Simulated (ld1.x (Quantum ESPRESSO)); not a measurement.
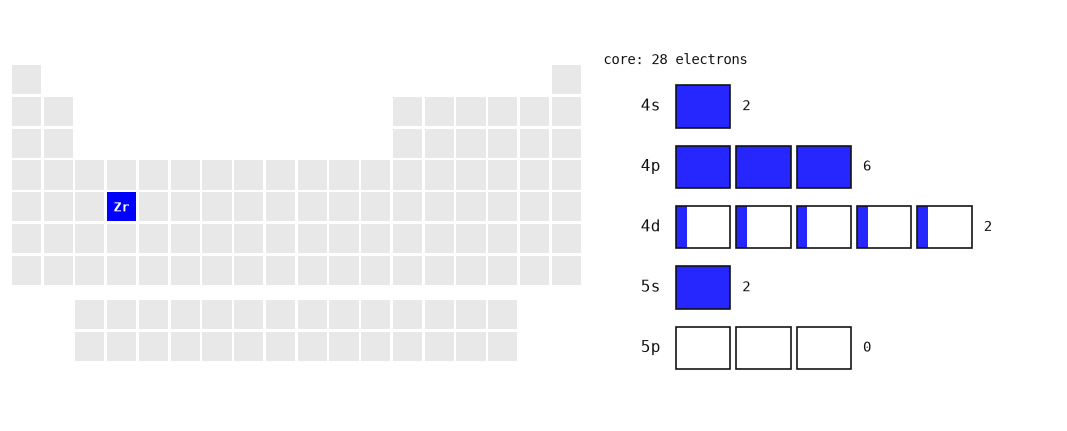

Left, the place of zirconium in the periodic table; right, the valence shells of the reference configuration: a box for each of the 2l + 1 orbitals, shaded by the share of the shell that is filled, with the electron count at the right.

**Pseudopotential generation for Zr (part 1 of 2)**

- system: zirconium (Zr, Z = 40), core [Ar] 3d10, reference valence 4s2 4p6 4d2 5s2 5p0, valence charge 12.
- method: TM potential, PBEsol, scalar-relativistic, made with ld1.x (Quantum ESPRESSO) 7.5

## The input
```
 &input
   title='Zr', zed=40., rel=1, dft='PBESOL', iswitch=3,
   config='[Kr] 4d2 5s2 5p0',
   nld=3, rlderiv=1.85, eminld=-6.0, emaxld=5.0, deld=0.02
 /
 &inputp
   pseudotype=2, tm=.true., lloc=-2, rcloc=1.16,
   nlcc=.true., rcore=1.40,
   file_pseudopw='Zr.UPF', file_wfcaegen='ae.wfc', file_wfcncgen='nc.wfc', file_beta='beta', file_chi='chi'
 /
3
4S  1  0   2.00   0.00  1.52  1.52  0.0
4P  2  1   6.00   0.00  1.68  1.68  0.0
4D  3  2   2.00   0.00  1.40  1.40  0.0
 &test
   configts(1)='4s2 4p6 4d2 5s2 5p0'
 /
```

## Input of the test run
```
 &input
   title='Zr', zed=40., rel=1, dft='PBESOL', iswitch=2,
   config='[Kr] 4d2 5s2 5p0'
 /
 &test
   file_pseudo='Zr.UPF', nconf=8,
   configts(1)='4s2 4p6 4d2 5s2 5p0',
   configts(2)='4s2 4p6 4d2 5s1 5p0',
   configts(3)='4s2 4p6 4d2 5s0 5p0',
   configts(4)='4s2 4p6 4d1 5s0 5p0',
   configts(5)='4s2 4p6 4d0 5s0 5p0',
   configts(6)='4s2 4p6 4d3 5s0 5p0',
   configts(7)='4s2 4p6 4d3 5s1 5p0',
   configts(8)='4s2 4p6 4d1 5s2 5p1'
 /
```

Command:
```bash
ld1.x < Zr.in > Zr.out
```

## Log
```
     Program LD1 v.7.5
     --------------------------- All-electron run ----------------------------

     Zr
     scalar relativistic calculation

     atomic number is 40.00
     dft =PBESOL   lsd =0 sic =0 latt =0  beta=0.20 tr2=1.0E-14
     Exchange-correlation= PBESOL
                           (   1   4  10   8   0   0   0)
     mesh =1225 r(mesh) = 100.59681 a.u. xmin = -7.00 dx = 0.01250
     1 Ry =  13.60569312 eV, c = 137.03599908

     n l     nl                  e(Ry)          e(Ha)          e(eV)
     1 0     1S 1( 2.00)     -1309.2595      -654.6298    -17813.3831
     2 0     2S 1( 2.00)      -181.4208       -90.7104     -2468.3563
     2 1     2P 1( 6.00)      -161.8179       -80.9090     -2201.6449
     3 0     3S 1( 2.00)       -29.7112       -14.8556      -404.2418
     3 1     3P 1( 6.00)       -23.3268       -11.6634      -317.3773
     4 0     4S 1( 2.00)        -4.0024        -2.0012       -54.4555
     4 1     4P 1( 6.00)        -2.3835        -1.1917       -32.4290
     3 2     3D 1(10.00)       -12.8400        -6.4200      -174.6977
     4 2     4D 1( 2.00)        -0.2654        -0.1327        -3.6116
     5 0     5S 1( 2.00)        -0.3281        -0.1641        -4.4645
     5 1     5P 1( 0.00)        -0.1068        -0.0534        -1.4534

     final scf error:  9.9E-15 reached in  24 iterations

     Etot =   -7192.968336 Ry,   -3596.484168 Ha,  -97865.319830 eV

     Ekin =    7395.350392 Ry,    3697.675196 Ha,  100618.867970 eV
     Encl =  -17324.166849 Ry,   -8662.083424 Ha, -235707.297756 eV
     Eh   =    2959.479937 Ry,    1479.739969 Ha,   40265.775833 eV
     Exc  =    -223.631817 Ry,    -111.815909 Ha,   -3042.665877 eV

     normalization and overlap integrals

     s(1S/1S) =  1.000000  <r> =   0.0371  <r2> =    0.0019  r(max) =   0.0241
     s(2S/2S) =  1.000000  <r> =   0.1627  <r2> =    0.0312  r(max) =   0.1368
     s(2P/2P) =  1.000000  <r> =   0.1418  <r2> =    0.0246  r(max) =   0.1093
     s(3S/3S) =  1.000000  <r> =   0.4588  <r2> =    0.2414  r(max) =   0.4060
     s(3P/3P) =  1.000000  <r> =   0.4624  <r2> =    0.2492  r(max) =   0.4010
     s(4S/4S) =  1.000000  <r> =   1.2127  <r2> =    1.6688  r(max) =   1.0764
     s(4P/4P) =  1.000000  <r> =   1.3690  <r2> =    2.1534  r(max) =   1.1748
     s(3D/3D) =  1.000000  <r> =   0.4527  <r2> =    0.2479  r(max) =   0.3451
     s(4D/4D) =  1.000000  <r> =   2.2978  <r2> =    6.6186  r(max) =   1.6058
     s(5S/5S) =  1.000000  <r> =   3.7097  <r2> =   15.7075  r(max) =   3.1538
     s(5P/5P) =  1.000000  <r> =   5.1028  <r2> =   30.3280  r(max) =   4.1005

     ------------------------ End of All-electron run ------------------------

     --------------------- Generating NC pseudopotential ---------------------

      Generating local potential from pseudized AE potential:
      Matching radius rcloc =   1.1600
      Enforcing V''(0)=0 (lloc=-2)

      Local pseudo, rcloc= 1.146 Estimated cut-off energy=    23.30 Ry

      Computing core charge for nlcc:

       r > 1.42 : true rho core
       r < 1.42 : rho core = a sin(br)/r    a=   0.27  b=   2.04

      Integrated core pseudo-charge :   2.13

      Wfc   4S  rcut= 1.509  Using Troullier-Martins method

      Wfc   4P  rcut= 1.667  Using Troullier-Martins method

      Wfc   4D  rcut= 1.400  Using Troullier-Martins method

     ------------------- End of pseudopotential generation -------------------

     --------------------------- All-electron run ----------------------------

     Zr
     scalar relativistic calculation

     atomic number is 40.00
     dft =PBESOL   lsd =0 sic =0 latt =0  beta=0.20 tr2=1.0E-14
     Exchange-correlation= PBESOL
                           (   1   4  10   8   0   0   0)
     mesh =1225 r(mesh) = 100.59681 a.u. xmin = -7.00 dx = 0.01250
     1 Ry =  13.60569312 eV, c = 137.03599908

     n l     nl                  e(Ry)          e(Ha)          e(eV)
     1 0     1S 1( 2.00)     -1309.2595      -654.6298    -17813.3831
     2 0     2S 1( 2.00)      -181.4208       -90.7104     -2468.3563
     2 1     2P 1( 6.00)      -161.8179       -80.9090     -2201.6449
     3 0     3S 1( 2.00)       -29.7112       -14.8556      -404.2418
     3 1     3P 1( 6.00)       -23.3268       -11.6634      -317.3773
     4 0     4S 1( 2.00)        -4.0024        -2.0012       -54.4555
     4 1     4P 1( 6.00)        -2.3835        -1.1917       -32.4290
     3 2     3D 1(10.00)       -12.8400        -6.4200      -174.6977
     4 2     4D 1( 2.00)        -0.2654        -0.1327        -3.6116
     5 0     5S 1( 2.00)        -0.3281        -0.1641        -4.4645
     5 1     5P 1( 0.00)        -0.1068        -0.0534        -1.4534

     final scf error:  9.9E-15 reached in  24 iterations

     Etot =   -7192.968336 Ry,   -3596.484168 Ha,  -97865.319830 eV

     Ekin =    7395.350392 Ry,    3697.675196 Ha,  100618.867970 eV
     Encl =  -17324.166849 Ry,   -8662.083424 Ha, -235707.297756 eV
     Eh   =    2959.479937 Ry,    1479.739969 Ha,   40265.775833 eV
     Exc  =    -223.631817 Ry,    -111.815909 Ha,   -3042.665877 eV

     normalization and overlap integrals

     s(1S/1S) =  1.000000  <r> =   0.0371  <r2> =    0.0019  r(max) =   0.0241
     s(2S/2S) =  1.000000  <r> =   0.1627  <r2> =    0.0312  r(max) =   0.1368
     s(2P/2P) =  1.000000  <r> =   0.1418  <r2> =    0.0246  r(max) =   0.1093
     s(3S/3S) =  1.000000  <r> =   0.4588  <r2> =    0.2414  r(max) =   0.4060
     s(3P/3P) =  1.000000  <r> =   0.4624  <r2> =    0.2492  r(max) =   0.4010
     s(4S/4S) =  1.000000  <r> =   1.2127  <r2> =    1.6688  r(max) =   1.0764
     s(4P/4P) =  1.000000  <r> =   1.3690  <r2> =    2.1534  r(max) =   1.1748
     s(3D/3D) =  1.000000  <r> =   0.4527  <r2> =    0.2479  r(max) =   0.3451
     s(4D/4D) =  1.000000  <r> =   2.2978  <r2> =    6.6186  r(max) =   1.6058
     s(5S/5S) =  1.000000  <r> =   3.7097  <r2> =   15.7075  r(max) =   3.1538
     s(5P/5P) =  1.000000  <r> =   5.1028  <r2> =   30.3280  r(max) =   4.1005

     ------------------------ End of All-electron run ------------------------

     Computing logarithmic derivative in   1.85408
     Computing logarithmic derivative in   1.85408
     Computing the partial wave expansion
     R is outside the sphere for l=    0 j= 0.00
     R is outside the sphere for l=    1 j= 0.00
     R is outside the sphere for l=    2 j= 0.00

     ---------------------- Testing the pseudopotential ----------------------

     Zr
     scalar relativistic calculation

     atomic number is 40.00   valence charge is 12.00
     dft =PBESOL   lsd =0 sic =0 latt =0  beta=0.20 tr2=1.0E-14
     mesh =1225 r(mesh) = 100.59681 xmin = -7.00 dx = 0.01250

     n l     nl             e AE (Ry)        e PS (Ry)    De AE-PS (Ry)
     1 0     4S   1( 2.00)       -4.00241       -4.00242        0.00002
     2 1     4P   1( 6.00)       -2.38349       -2.38350        0.00001
     3 2     4D   1( 2.00)       -0.26544       -0.26542       -0.00002
     2 0     5S   1( 2.00)       -0.32814       -0.34565        0.01751  !
     3 1     5P   1( 0.00)       -0.10682       -0.10840        0.00158

     eps = 8.4E-15  iter = 78

     Etot =   -7192.968336 Ry,   -3596.484168 Ha,  -97865.319830 eV
     Etotps =   -95.223204 Ry,     -47.611602 Ha,   -1295.577697 eV

     Ekin =      28.022118 Ry,      14.011059 Ha,     381.260343 eV
     Encl =    -199.457734 Ry,     -99.728867 Ha,   -2713.760719 eV
     Ehrt =      74.193353 Ry,      37.096677 Ha,    1009.451998 eV
     Ecxc =     -12.419065 Ry,      -6.209532 Ha,    -168.969987 eV
     (Ecc =      -0.631646 Ry,      -0.315823 Ha,      -8.593976 eV)
     Epseu=      14.438123 Ry,       7.219061 Ha,     196.440668 eV

     ---------------------- End of pseudopotential test ----------------------
```

## Output of the test run (extracts)
```
     ---------------------- Testing the pseudopotential ----------------------

     Zr
     scalar relativistic calculation

     atomic number is 40.00   valence charge is 12.00
     dft =PBESOL   lsd =0 sic =0 latt =0  beta=0.20 tr2=1.0E-14
     mesh =1225 r(mesh) = 100.59681 xmin = -7.00 dx = 0.01250

     n l     nl             e AE (Ry)        e PS (Ry)    De AE-PS (Ry)
     1 0     4S   1( 2.00)       -4.00241       -4.00242        0.00002
     2 1     4P   1( 6.00)       -2.38349       -2.38350        0.00001
     3 2     4D   1( 2.00)       -0.26544       -0.26542       -0.00002
     2 0     5S   1( 2.00)       -0.32814       -0.34565        0.01751  !
     3 1     5P   1( 0.00)       -0.10682       -0.10840        0.00158

     eps = 2.8E-15  iter = 38

     Etot =   -7192.968336 Ry,   -3596.484168 Ha,  -97865.319830 eV
     Etotps =   -95.223204 Ry,     -47.611602 Ha,   -1295.577698 eV

     Ekin =      28.022118 Ry,      14.011059 Ha,     381.260342 eV
     Encl =    -199.457734 Ry,     -99.728867 Ha,   -2713.760719 eV
     Ehrt =      74.193353 Ry,      37.096677 Ha,    1009.451998 eV
     Ecxc =     -12.419065 Ry,      -6.209532 Ha,    -168.969987 eV
     (Ecc =      -0.631646 Ry,      -0.315823 Ha,      -8.593976 eV)
     Epseu=      14.438123 Ry,       7.219061 Ha,     196.440668 eV

     ---------------------- End of pseudopotential test ----------------------

     ---------------------- Testing the pseudopotential ----------------------

     Zr
     scalar relativistic calculation

     atomic number is 40.00   valence charge is 12.00
     dft =PBESOL   lsd =0 sic =0 latt =0  beta=0.20 tr2=1.0E-14
     mesh =1225 r(mesh) = 100.59681 xmin = -7.00 dx = 0.01250

     n l     nl             e AE (Ry)        e PS (Ry)    De AE-PS (Ry)
     1 0     4S   1( 2.00)       -4.49426       -4.52159        0.02733  !
     2 1     4P   1( 6.00)       -2.87558       -2.90134        0.02576  !
     3 2     4D   1( 2.00)       -0.73531       -0.75923        0.02392  !
     2 0     5S   1( 1.00)       -0.73321       -0.78541        0.05220  !
     3 1     5P   1( 0.00)       -0.45904       -0.49248        0.03344  !

     eps = 9.4E-15  iter =106

     Etot =   -7192.441299 Ry,   -3596.220650 Ha,  -97858.149121 eV
     Etotps =   -94.662597 Ry,     -47.331299 Ha,   -1287.950248 eV
     dEtot_ae =       0.527037 Ry
     dEtot_ps =       0.560607 Ry,   Delta E=      -0.033570 Ry

     Ekin =      28.002209 Ry,      14.001104 Ha,     380.989458 eV
     Encl =    -193.175936 Ry,     -96.587968 Ha,   -2628.292504 eV
     Ehrt =      68.339868 Ry,      34.169934 Ha,     929.811276 eV
     Ecxc =     -12.011441 Ry,      -6.005721 Ha,    -163.423987 eV
     (Ecc =      -0.631646 Ry,      -0.315823 Ha,      -8.593976 eV)
     Epseu=      14.182703 Ry,       7.091352 Ha,     192.965509 eV

     ---------------------- End of pseudopotential test ----------------------

     ---------------------- Testing the pseudopotential ----------------------

     Zr
     scalar relativistic calculation

     atomic number is 40.00   valence charge is 12.00
     dft =PBESOL   lsd =0 sic =0 latt =0  beta=0.20 tr2=1.0E-14
     mesh =1225 r(mesh) = 100.59681 xmin = -7.00 dx = 0.01250

     n l     nl             e AE (Ry)        e PS (Ry)    De AE-PS (Ry)
     1 0     4S   1( 2.00)       -5.06608       -5.12520        0.05912  !
     2 1     4P   1( 6.00)       -3.44544       -3.50116        0.05571  !
     3 2     4D   1( 2.00)       -1.26900       -1.32335        0.05435  !
     2 0     5S   1( 0.00)       -1.16888       -1.27439        0.10550  !
     3 1     5P   1( 0.00)       -0.84486       -0.93181        0.08695  !

     eps = 7.5E-15  iter =122

     Etot =   -7191.492496 Ry,   -3595.746248 Ha,  -97845.240004 eV
     Etotps =   -93.636035 Ry,     -46.818017 Ha,   -1273.983152 eV
     dEtot_ae =       1.475840 Ry
     dEtot_ps =       1.587170 Ry,   Delta E=      -0.111330 Ry

     Ekin =      27.819628 Ry,      13.909814 Ha,     378.505321 eV
     Encl =    -185.774741 Ry,     -92.887370 Ha,   -2527.594111 eV
     Ehrt =      62.098823 Ry,      31.049412 Ha,     844.897534 eV
     Ecxc =     -11.556611 Ry,      -5.778305 Ha,    -157.235702 eV
     (Ecc =      -0.631646 Ry,      -0.315823 Ha,      -8.593976 eV)
     Epseu=      13.776866 Ry,       6.888433 Ha,     187.443806 eV

     ---------------------- End of pseudopotential test ----------------------
```

(Continued in part 2.) Outcome of the run: generated; the pseudo-atom misses its reference levels by up to 0.24 eV (5s, which has no pseudo-wave of its own).

Run time: the run behind this took 3 s on one thread (processor not recorded).
